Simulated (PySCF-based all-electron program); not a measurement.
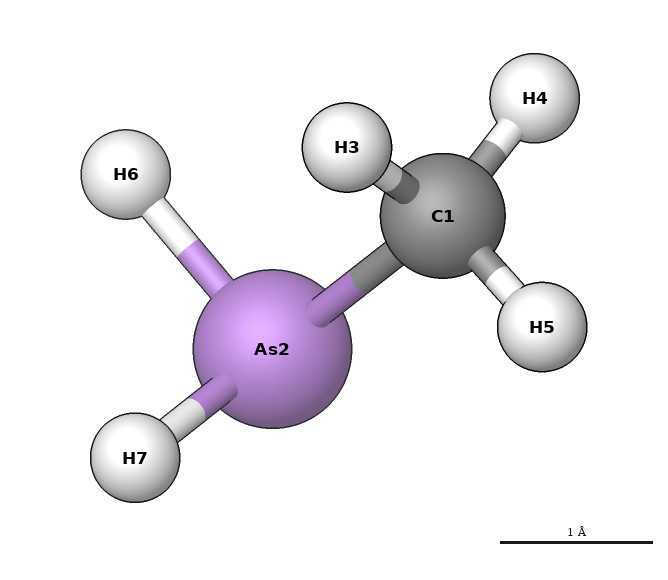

The picture comes from a calculation with PySCF-based all-electron program.

The view is orthographic, and the bar gives the scale. Geometry: a fixed input geometry, not necessarily a minimum.

Write Cartesian coordinates in Å in the frame of the picture: x to the right, y up, z towards the viewer, origin at the mean of the atomic positions.

```xyz
7
CH5As
C    0.66   0.25   0.36
As  -0.47  -0.64  -1.01
H    0.03   0.70   1.13
H    1.27   1.02  -0.11
H    1.32  -0.49   0.83
H   -1.44   0.52  -1.18
H   -1.38  -1.36  -0.02
```
